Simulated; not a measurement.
# Simulated STM of Pt(110)-(2x1)-Au surface alloy

What would an STM show on Pt(110)-(2x1)-Au surface alloy at several biases?

Method: plane-wave DFT, r2SCAN, built-in PAW, in the first sound run; inputs show where later runs differ.

**1. The starting structure**

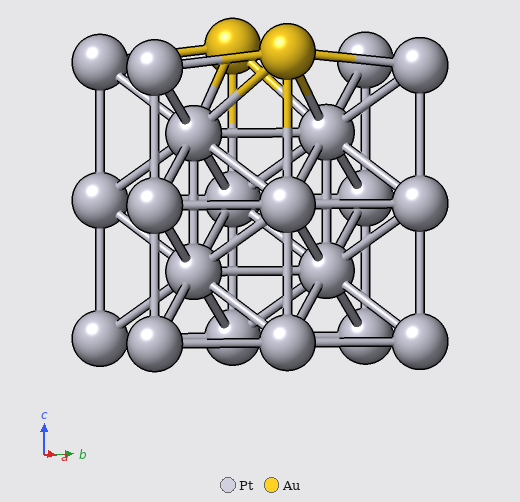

The starting structure, seen from the side, with the c axis up (platinum light grey, gold yellow). Some periodic images of atoms are drawn too.

The cell holds 10 atoms: 9 Pt and 1 Au. Its edges and angles: a = 3.920 Å, b = 5.544 Å, c = 22.844 Å, α = 90.0°, β = 90.0°, γ = 90.0°. Vacuum lies along c.

**2. Relaxation**

The structure is relaxed first, because levels and dipoles at a surface follow the positions of the outer atoms.

input.yaml

```yaml
crystal:
  lattice:
    - [3.92, 0.0, 0.0]
    - [0.0, 5.5437171645, 0.0]
    - [0.0, 0.0, 22.8437171645]
  atoms:
    - { symbol: Pt, position: [0.0, 0.0, 0.3720935581] }
    - { symbol: Pt, position: [0.0, 0.5, 0.3720935581] }
    - { symbol: Pt, position: [0.5, 0.25, 0.4327636006] }
    - { symbol: Pt, position: [0.5, 0.75, 0.4327636006] }
    - { symbol: Pt, position: [0.0, 0.0, 0.4934336431] }
    - { symbol: Pt, position: [0.0, 0.5, 0.4934336431] }
    - { symbol: Pt, position: [0.5, 0.25, 0.5541036856] }
    - { symbol: Pt, position: [0.5, 0.75, 0.5541036856] }
    - { symbol: Pt, position: [0.0, 0.0, 0.6147737281] }
    - { symbol: Au, position: [0.0, 0.5, 0.6279064419] }
kpoints:
  mp_grid: { grid: [7, 5, 1] }
hamiltonian:
  xc: r2scan
scf:
  occupations: { method: fermi_dirac, width: 0.1 }
  convergence: { dr2_threshold: 1.0e-08 }
efield:
  axis: 3
  dipole_correction: true
  ramp_position: 0.97
  ramp_width: 0.06
relax:
  f_tol: 0.015
  max_steps: 90
  constraints: [{ sites: [0, 1, 2, 3] }]
output:
  write_potential: true
  write_density: true
  volumetric_format: npy
```

The run is started by

```bash
> dft run input.yaml --threads 4 --pin off --max-ram 12288MiB --backend cpu --events-out ev --progress --plain --runs-dir out
```

Numbers of over 12 decimals in the logs are rounded to 6 here.

The program printed:

```text
Engine: dft, aarch64-unknown-linux-gnu
Pseudopotentials: kind: paw
Pseudopotential: Pt, paw, valence charge 18, recommended cutoff 500 eV (meta_gga), Pt.paw
Pseudopotential: Au, paw, valence charge 19, recommended cutoff 500 eV (meta_gga), Au.paw
Functional definition: r2SCAN
  parameter k0 = 0.174
  parameter k1 = 0.065
  parameter a1 = 4.9479
  exchange = r2scan_x(k0 = k0, k1 = k1, a1 = a1)
  correlation = r2scan_c
Crystal: 10 atoms, lattice volume = 496.425 Å³
Basis set: ecut = 500 eV, 12621 PW (Γ), exchange–correlation on 120×180×720 points (64 copies of the dense FFT grid, shifted against one another)
Bands: 109, of which v1, the nominal top of the filled ones, is band 91 counted from 1 (90 counted from 0)
Symmetry: 4 space group operations
Space group: Pmm2 (ITA 25), of the structure as read, at distance tolerance 7.9e-5 Å
k-points: 12 of 35
Non-local potential: Pt, projectors of the file, l = 0: 3, l = 1: 2, l = 2: 2, l = 3: 1
Non-local potential: Au, projectors of the file, l = 0: 3, l = 1: 2, l = 2: 2, l = 3: 1
PAW form: soft (Blöchl's): semilocal exchange-correlation on the pseudo side does not see the compensation charge
PAW frozen core: Pt, regenerated for the run's functional (the file was generated under x = pbe(κ = 0.804, μ = 0.219515), c = pbe(β = 0.066725))
PAW frozen core: Au, regenerated for the run's functional (the file was generated under x = pbe(κ = 0.804, μ = 0.219515), c = pbe(β = 0.066725))
PAW one-centre angular grid: Pt, 590 points (default); XC on 160 Gauss nodes
PAW one-centre angular grid: Au, 590 points (default); XC on 160 Gauss nodes
Initial density: superposition of atomic densities (neutral atoms: chi_scale 0, normalization atom), corrected by the library's trained network
Initial wavefunctions: pseudopotential atomic-orbital guess
Functional: x = r2scan, c = r2scan; τ floored in thin density (d = 2e-4 eV/Å³)
SCF iter   1: F=—  HF=-125989.214815 eV  |F-HF|=—  |Δ(HF+E_count)|=         —  Δρ=1.01e-2  dr2=7.91e-1  dr2_τ=1.14e-1  ethr=1.77e-3  p=0.015 e·Å  D=5.52e-3 V/Å  ΔV_dip=-0.13 eV  dr2_dipole=7.05e-4  V_vac-E_F(+/−)=5.34/5.46 eV  ⟨swp⟩=7.2  Hψ=5556  notcnv=0  defer=28
efield: sawtooth ramp at fractional position 0.9700 (set: `efield.ramp_position`, or a place that a band, a saddle search or an elastic batch's reference lends), width 0.0600; the density the first Hamiltonian is built on has a dipole p = 0.015 e·Å; the dipole correction subtracts the counter field D = 5.52e-3 V/Å, which shifts the + side's vacuum level by -0.13 eV against the − side's; the planar-averaged density in the ramp window peaks in size at 8.9e-6 e/Å³
preconditioner: auto → LDOS  [metal: Δε(μ)=0.005 eV  Ē_g=7.392 eV  σ=0.100 eV  W_gap=0.01  n_scr=114 (ndim 8)  ℏωp=16.7 eV  f_vac=0.616  D(μ)=15.90/eV (n_scr^D=126)  β→1.0]
SCF iter   2: F=—  HF=-125989.308286 eV  |F-HF|=—  |Δ(HF+E_count)|=   9.35e-2  Δρ=8.04e-3  dr2=3.14e-1  dr2_τ=4.55e-2  ethr=4.37e-4  p=0.016 e·Å  D=5.95e-3 V/Å  ΔV_dip=-0.14 eV  dr2_dipole=1.84e-4  V_vac-E_F(+/−)=5.26/5.40 eV  ⟨swp⟩=3.4  Hψ=2999  notcnv=0  defer=78
SCF iter   3: F=—  HF=-125989.235530 eV  |F-HF|=—  |Δ(HF+E_count)|=   7.28e-2  Δρ=2.06e-3  dr2=9.05e-2  dr2_τ=3.04e-3  ethr=1.74e-4  p=0.013 e·Å  D=4.73e-3 V/Å  ΔV_dip=-0.11 eV  dr2_dipole=4.59e-4  V_vac-E_F(+/−)=5.29/5.40 eV  ⟨swp⟩=2.7  Hψ=2604  notcnv=0  defer=78
SCF iter   4: F=—  HF=-125989.231623 eV  |F-HF|=—  |Δ(HF+E_count)|=   3.91e-3  Δρ=1.24e-3  dr2=1.36e-2  dr2_τ=4.33e-4  ethr=5.00e-5  p=0.013 e·Å  D=4.59e-3 V/Å  ΔV_dip=-0.10 eV  dr2_dipole=1.10e-4  V_vac-E_F(+/−)=5.31/5.41 eV  ⟨swp⟩=2.1  Hψ=1795  notcnv=0  defer=75
SCF iter   5: F=—  HF=-125989.230154 eV  |F-HF|=—  |Δ(HF+E_count)|=   1.47e-3  Δρ=4.72e-4  dr2=3.06e-3  dr2_τ=6.14e-5  ethr=7.51e-6  p=0.013 e·Å  D=4.59e-3 V/Å  ΔV_dip=-0.10 eV  dr2_dipole=5.51e-5  V_vac-E_F(+/−)=5.29/5.39 eV  ⟨swp⟩=2.0  Hψ=1847  notcnv=0  defer=75
SCF iter   6: F=—  HF=-125989.230128 eV  |F-HF|=—  |Δ(HF+E_count)|=   2.60e-5  Δρ=1.84e-4  dr2=3.46e-4  dr2_τ=8.22e-6  ethr=1.69e-6  p=0.013 e·Å  D=4.62e-3 V/Å  ΔV_dip=-0.11 eV  dr2_dipole=8.80e-6  V_vac-E_F(+/−)=5.29/5.39 eV  ⟨swp⟩=1.4  Hψ=1241  notcnv=0  defer=75
SCF iter   7: F=—  HF=-125989.230136 eV  |F-HF|=—  |Δ(HF+E_count)|=   8.11e-6  Δρ=7.72e-5  dr2=5.72e-5  dr2_τ=2.09e-6  ethr=1.91e-7  p=0.013 e·Å  D=4.64e-3 V/Å  ΔV_dip=-0.11 eV  dr2_dipole=1.44e-7  V_vac-E_F(+/−)=5.29/5.39 eV  ⟨swp⟩=2.0  Hψ=1762  notcnv=0  defer=75
SCF iter   8: F=—  HF=-125989.230172 eV  |F-HF|=—  |Δ(HF+E_count)|=   3.55e-5  Δρ=3.41e-5  dr2=1.31e-5  dr2_τ=3.45e-7  ethr=3.16e-8  p=0.013 e·Å  D=4.66e-3 V/Å  ΔV_dip=-0.11 eV  dr2_dipole=1.65e-7  V_vac-E_F(+/−)=5.29/5.39 eV  ⟨swp⟩=2.2  Hψ=1766  notcnv=0  defer=75
SCF iter   9: F=—  HF=-125989.229874 eV  |F-HF|=—  |Δ(HF+E_count)|=   2.98e-4  Δρ=1.78e-5  dr2=3.41e-6  dr2_τ=1.22e-7  ethr=7.26e-9  p=0.013 e·Å  D=4.64e-3 V/Å  ΔV_dip=-0.11 eV  dr2_dipole=6.74e-8  V_vac-E_F(+/−)=5.29/5.39 eV  ⟨swp⟩=2.0  Hψ=1862  notcnv=0  defer=75
SCF iter  10: F=—  HF=-125989.229874 eV  |F-HF|=—  |Δ(HF+E_count)|=   1.95e-7  Δρ=8.64e-6  dr2=7.98e-7  dr2_τ=1.96e-8  ethr=1.88e-9  p=0.013 e·Å  D=4.65e-3 V/Å  ΔV_dip=-0.11 eV  dr2_dipole=3.20e-8  V_vac-E_F(+/−)=5.29/5.39 eV  ⟨swp⟩=2.0  Hψ=1850  notcnv=0  defer=75
SCF iter  11: F=—  HF=-125989.229874 eV  |F-HF|=—  |Δ(HF+E_count)|=  8.44e-10  Δρ=2.56e-6  dr2=8.16e-8  dr2_τ=5.32e-9  ethr=4.41e-10  p=0.013 e·Å  D=4.65e-3 V/Å  ΔV_dip=-0.11 eV  dr2_dipole=3.25e-12  V_vac-E_F(+/−)=5.29/5.39 eV  ⟨swp⟩=2.0  Hψ=1846  notcnv=0  defer=75
SCF iter  12: F=—  HF=-125989.229874 eV  |F-HF|=—  |Δ(HF+E_count)|=   3.57e-9  Δρ=1.34e-6  dr2=1.49e-8  dr2_τ=6.68e-10  ethr=4.51e-11  p=0.013 e·Å  D=4.65e-3 V/Å  ΔV_dip=-0.11 eV  dr2_dipole=1.09e-10  V_vac-E_F(+/−)=5.29/5.39 eV  ⟨swp⟩=2.0  Hψ=1849  notcnv=0  defer=75
SCF iter  13: F=-125989.229874 eV  HF=-125989.229874 eV  |F-HF|=8.00e-10  |Δ(HF+E_count)|=   6.46e-9  Δρ=5.05e-7  dr2=2.94e-9  dr2_τ=1.09e-10  ethr=5.52e-12  p=0.013 e·Å  D=4.65e-3 V/Å  ΔV_dip=-0.11 eV  dr2_dipole=8.72e-11  V_vac-E_F(+/−)=5.29/5.39 eV  ⟨swp⟩=9.2  Hψ=8387  notcnv=0
SCF 1 converged in 13 iterations: F = -125989.229874 eV  dr2 = 2.94e-9
  greatest PAW one-centre occupation: 1.003 electrons in one spin orbital (limit 2), on the Au atom at site 9 (counted from 0), in its partial waves of l = 0
relax step   1: F+E_penalty+E_count = -125989.22987372 eV  Δ(F+E_penalty+E_count) = +0.000e0 eV  max|allowed force component| = 1.074e0 eV/Å  Δτ_max = 0.0000 Å  (13 SCF iters, accepted)
Initial density: handed on by an earlier stage of this run
Initial wavefunctions: those handed on with the density
[...]
SCF 4 converged in 10 iterations: F = -125989.447667 eV  dr2 = 1.95e-9
relax step   4: F+E_penalty+E_count = -125989.44766710 eV  Δ(F+E_penalty+E_count) = -1.011e-3 eV  max|allowed force component| = 1.077e-2 eV/Å  Δτ_max = 0.0119 Å  (10 SCF iters, accepted)
NSCF: frozen V_eff on 12 k-points
the band table was solved once a step of the walk had ended and its energy, with any forces and stress, was formed, with the checks that follow a solve (7026 applications of the Hamiltonian). They found nothing against the state; the energy, forces and stress were not computed again (output.eigenvalues in the input reference)
iter 1 solved again at ethr=1.12e-12 eV; its pass at ethr=3.10e-3 eV (dr2=2.02e-9 eV) is discarded
SCF iter   1: F=—  HF=-125989.447667 eV  |F-HF|=—  |Δ(HF+E_count)|=         —  Δρ=4.32e-7  dr2=1.95e-9  dr2_τ=5.08e-11  ethr=1.12e-12  p=0.011 e·Å  D=3.91e-3 V/Å  ΔV_dip=-0.09 eV  dr2_dipole=8.92e-12  V_vac-E_F(+/−)=5.26/5.35 eV  ⟨swp⟩=1.8  Hψ=4789  notcnv=0
efield: sawtooth ramp at fractional position 0.9700 (kept from the solve that this one continues, or follows in the run), width 0.0600; the density the first Hamiltonian is built on has a dipole p = 0.011 e·Å; the dipole correction subtracts the counter field D = 3.91e-3 V/Å, which shifts the + side's vacuum level by -0.09 eV against the − side's; the planar-averaged density in the ramp window peaks in size at 8.8e-6 e/Å³
preconditioner: auto → LDOS  [metal: Δε(μ)=0.007 eV  Ē_g=7.371 eV  σ=0.100 eV  W_gap=0.02  n_scr=114 (ndim 8)  ℏωp=16.7 eV  f_vac=0.620  D(μ)=15.96/eV (n_scr^D=126)  β→1.0]
iter 2 met the thresholds in force, and the SCF goes on: an eigenvalue changes by 4.55 meV, over its tolerance of 3.16 meV (output.eigenvalues, Limitations)
SCF iter   2: F=-125989.447667 eV  HF=-125989.447667 eV  |F-HF|=2.91e-11  |Δ(HF+E_count)|=   3.67e-9  Δρ=2.62e-7  dr2=8.59e-10  dr2_τ=3.36e-11  ethr=1.08e-12  p=0.011 e·Å  D=3.91e-3 V/Å  ΔV_dip=-0.09 eV  dr2_dipole=5.85e-13  V_vac-E_F(+/−)=5.26/5.35 eV  ⟨swp⟩=8.5  Hψ=7633  notcnv=0
iter 3 met the thresholds in force, and the SCF goes on: an eigenvalue changes by 3.95 meV, over its tolerance of 3.16 meV (output.eigenvalues, Limitations)
SCF iter   3: F=-125989.447667 eV  HF=-125989.447667 eV  |F-HF|=4.95e-10  |Δ(HF+E_count)|=  3.78e-10  Δρ=1.57e-7  dr2=3.45e-10  dr2_τ=1.03e-11  ethr=1.00e-12  p=0.011 e·Å  D=3.91e-3 V/Å  ΔV_dip=-0.09 eV  dr2_dipole=1.28e-12  V_vac-E_F(+/−)=5.26/5.35 eV  ⟨swp⟩=6.1  Hψ=7635  notcnv=0
Mixer restart at iter 3: flushing history
SCF iter   4: F=-125989.447667 eV  HF=-125989.447667 eV  |F-HF|=1.02e-7  |Δ(HF+E_count)|=   3.97e-9  Δρ=1.70e-6  dr2=8.64e-8  dr2_τ=1.93e-9  ethr=1.00e-12  p=0.011 e·Å  D=3.91e-3 V/Å  ΔV_dip=-0.09 eV  dr2_dipole=1.76e-8  V_vac-E_F(+/−)=5.26/5.35 eV  ⟨swp⟩=2.4  Hψ=1999  notcnv=0  κ⁻¹=1.0e0(r=1)
SCF iter   5: F=-125989.447667 eV  HF=-125989.447667 eV  |F-HF|=2.31e-7  |Δ(HF+E_count)|=  1.31e-10  Δρ=1.80e-6  dr2=1.77e-7  dr2_τ=2.19e-9  ethr=1.00e-12  p=0.011 e·Å  D=3.91e-3 V/Å  ΔV_dip=-0.09 eV  dr2_dipole=5.69e-8  V_vac-E_F(+/−)=5.26/5.35 eV  ⟨swp⟩=2.0  Hψ=1832  notcnv=0  κ⁻¹=3.8e-2(r=2)
SCF iter   6: F=-125989.447667 eV  HF=-125989.447667 eV  |F-HF|=2.79e-9  |Δ(HF+E_count)|=   3.45e-9  Δρ=3.84e-7  dr2=2.74e-9  dr2_τ=1.02e-10  ethr=1.00e-12  p=0.011 e·Å  D=3.91e-3 V/Å  ΔV_dip=-0.09 eV  dr2_dipole=1.00e-10  V_vac-E_F(+/−)=5.26/5.35 eV  ⟨swp⟩=7.9  Hψ=8320  notcnv=0
SCF 5 converged in 6 iterations: F = -125989.447667 eV  dr2 = 2.74e-9
NSCF: frozen V_eff on 12 k-points
the band table was solved once a step of the walk had ended and its energy, with any forces and stress, was formed, with the checks that follow a solve (5576 applications of the Hamiltonian). They found nothing against the state; the energy, forces and stress were not computed again (output.eigenvalues in the input reference)
WARN: The output density's exchange-correlation potential varies sharply where the density is thin. Do not read a vacuum level from v_tot or v_xc, or from such a field of the output density. On a cell that repeats whose density bears no net charge and no dipole along the vacuum's axis use v_es (v_loc + v_h of the components); under efield.dipole_correction with no amplitude use v_es + v_field, which holds any externa [...]
SCF converged after 6 iterations
an eigenvalue changed by more than its tolerance at an iteration that met the thresholds in force, so the SCF went on 2 times, its first undamped step at iteration 3: the last check found none over its tolerance
Free energy (F): -125989.447667 eV
Harris-Foulkes:  -125989.447667 eV  (|F-HF|=2.79e-9)
Internal energy: -125988.937587 eV  (E = F + TS)
E sigma→0 (E₀):  -125989.192627 eV
Entropy (-TS):   -0.510080 eV (-51.008 meV/atom)
Fermi energy:    3.275846 eV
Dipole field:    D = 0.003900 V/Å  (p = 0.010700 e·Å, saw-weighted, corrected)
Work function:   Φ+ = 5.2626 eV   Φ− = 5.3517 eV
Levels:          The Fermi level and band energies are counted from a zero that moves with the ramp; work functions are not
--- Per-component energies (eV) ---
  E_band       = -4995.766375
  E_kinetic    = 6337.378557
  E_local      = -264894.433322  (includes V_loc(G=0)·N_el)
  E_nonlocal   = 1900.108582
  E_hartree    = 128917.665098
  E_xc         = -2459.245826
  E_vxc        = -3331.672503  (∫ρ·V_xc dr)
  E_paw        = -95052.464696  (= ΣΔE_a)
  E_vpaw       = -3058.228458  (= ΣTr[D̂ρ^β])
  E_aug_tail   = 0.002072  (compensation charges beyond the density's cutoff)
  E_vtau       = 215.691710  (kinetic-family band-sum trace: ∫τ·v_τ [+ j·A + Jᵃ·Aᵃ] dr)
  E_efield     = 0.000021  (sawtooth field / dipole correction)
  E_vefield    = 0.068598  (∫n·V_field dr)
  E_ewald      = 99264.311701
  E_core_change = -2.259774  (= ΣΔE_core)
  E_smearing   = -0.510080  (= −TS)
  E_closure    = -0.000000  (closes the sum)
  Σ components = -125989.447667   (vs F -125989.447667, Δ=0.00e0)
--- Forces (eV/Å), atoms counted from 1 ---
  atom   1  Pt    -0.00000000    -0.00000000     0.90246949
  atom   2  Pt    -0.00000000     0.00000000     0.75781233
  atom   3  Pt     0.00000000     0.20197971    -0.83535428
  atom   4  Pt     0.00000000    -0.20197971    -0.83535428
  atom   5  Pt    -0.00000000    -0.00000000     0.00108268
  atom   6  Pt    -0.00000000     0.00000000     0.01074908
  atom   7  Pt    -0.00000000    -0.00747207     0.00025991
  atom   8  Pt     0.00000000     0.00747207     0.00025991
  atom   9  Pt     0.00000000     0.00000000    -0.00469386
  atom  10  Au    -0.00000000     0.00000000     0.00278301
  max |Σ_I F_I| component: 1.40e-5 eV/Å
--- Band table (eV; the first three rows and the last of 12) ---
  k-point 0: bands = [... 87 lower, 3.1228, 3.1877, 3.4292, 3.4450, 3.6199, 3.9144, 5.0581, 5.3974, ... 14 higher]
  k-point 1: bands = [... 87 lower, 3.0331, 3.2698, 3.3002, 3.3526, 3.5379, 3.6275, 3.8167, 3.8353, ... 14 higher]
  k-point 2: bands = [... 87 lower, 2.7046, 2.7954, 2.8962, 3.2199, 3.4511, 3.5080, 3.5663, 3.8925, ... 14 higher]
  k-point 11: bands = [... 87 lower, 2.6295, 2.7294, 2.8221, 3.0647, 3.1977, 3.9511, 4.1504, 4.7750, ... 14 higher]
--- Relaxed structure (4 steps of the walk, 4 accepted, 0 SCFs on fresh bases) ---
  F+E_penalty+E_count = -125989.44766710 eV   max|allowed force component| = 1.077e-2 eV/Å
  atoms:
    - { symbol: Pt, position: [0.0, 0.0, 0.372094] }
    - { symbol: Pt, position: [0.0, 0.500000, 0.372094] }
    - { symbol: Pt, position: [0.5, 0.250000, 0.432764] }
    - { symbol: Pt, position: [0.5, 0.75, 0.432764] }
    - { symbol: Pt, position: [2.6020367705497365e-19, 0, 0.492629] }
    - { symbol: Pt, position: [-8.204602262440009e-19, 0.500000, 0.495970] }
    - { symbol: Pt, position: [0.5, 0.251497, 0.558968] }
    - { symbol: Pt, position: [0.5, 0.748503, 0.558968] }
    - { symbol: Pt, position: [1.1553410357878617e-18, 0, 0.611202] }
    - { symbol: Au, position: [1.597906608572145e-18, 0.500000, 0.622967] }
```

Wall time 3.4 min (4 threads of Arm Neoverse V2, shared host); peak memory 2.7 GiB.

Relaxation path:

```
step  energy less that of the first step (eV)  largest force component (eV/Å)
   1                                   0.0000                          1.0745
   2                                  -0.1038                          0.8964
   3                                  -0.2168                          0.1046
   4                                  -0.2178                          0.0108
```

The run keeps the 4 symmetry operations that it works with, so distortions that break them were not tested.

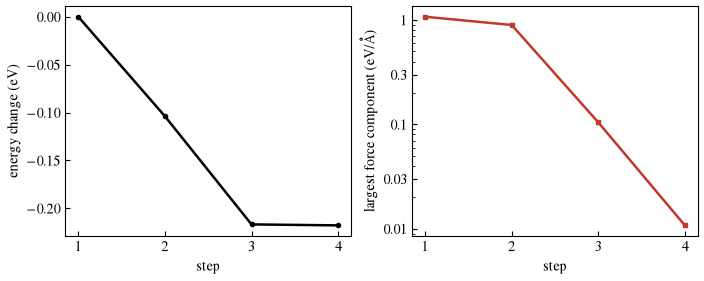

Energy and largest force along the relaxation.

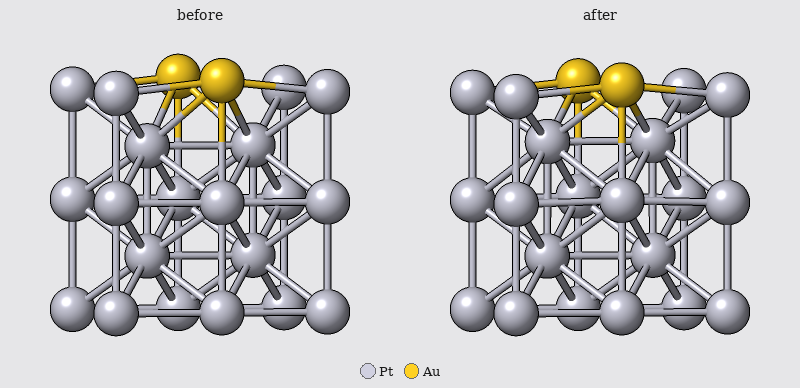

Before and after, at one scale.

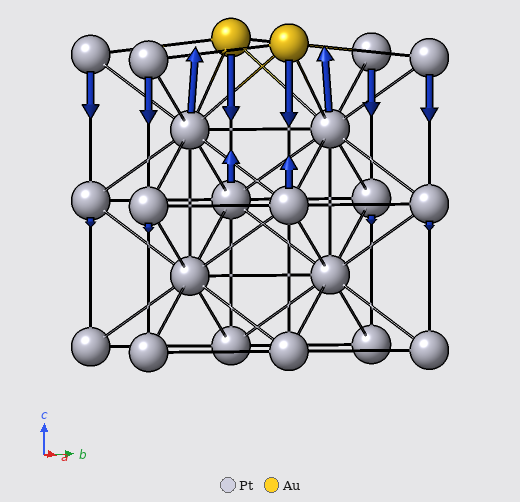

Displacements in the relaxation, exaggerated; the longest in the cell stands for 0.11 Å. Some periodic images of atoms are drawn too.

The atoms that moved most (Å):

| atom | dx | dy | dz | length |
| --- | --- | --- | --- | --- |
| Au10 | 0.000 | 0.000 | -0.113 | 0.113 |
| Pt8 | 0.000 | -0.008 | 0.111 | 0.111 |
| Pt7 | 0.000 | 0.008 | 0.111 | 0.111 |
| Pt9 | 0.000 | 0.000 | -0.082 | 0.082 |
| Pt6 | 0.000 | 0.000 | 0.058 | 0.058 |
| Pt5 | 0.000 | 0.000 | -0.018 | 0.018 |

Numbers from this step:

* energy at zero smearing: -125989.1926 eV
* work function, upper face: 5.263 eV
* work function, lower face: 5.352 eV
* dipole along the normal: 0.01070 e·Å
* step between the vacuum levels: -0.08909 eV

The relaxation took 4 steps and lowered the energy by 0.22 eV; the largest force on the free atoms ends at 0.011 eV/Å.

The work function of the upper face is 5.26 eV.

(Part 1 of 3 ends here.)

[Logs are printed without paths, hosts, clocks, repeated set-up lines and the standing remarks that a program may print on its own settings, such as how far it seeks lower states.]

[Hosts, paths, dates, database ids (printed as entryN), source tags and the programs' standing remarks are cut or masked in the printed files.]
